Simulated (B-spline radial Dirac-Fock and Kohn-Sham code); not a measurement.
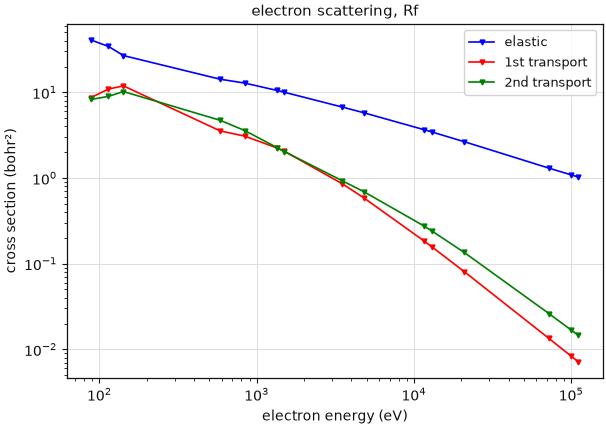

Integrated elastic and transport cross sections for electrons against energy. It refers to neutral Rf. Method: Dirac partial waves in the static Dirac–Fock field with Furness–McCarthy exchange, no polarisation or absorption (computed with a radial B-spline solver).

Why does the transport cross section fall faster?

It weights each event by 1 − cos θ, and fast electrons are deflected by small angles: at 111 keV it is 140 times smaller than the elastic one.
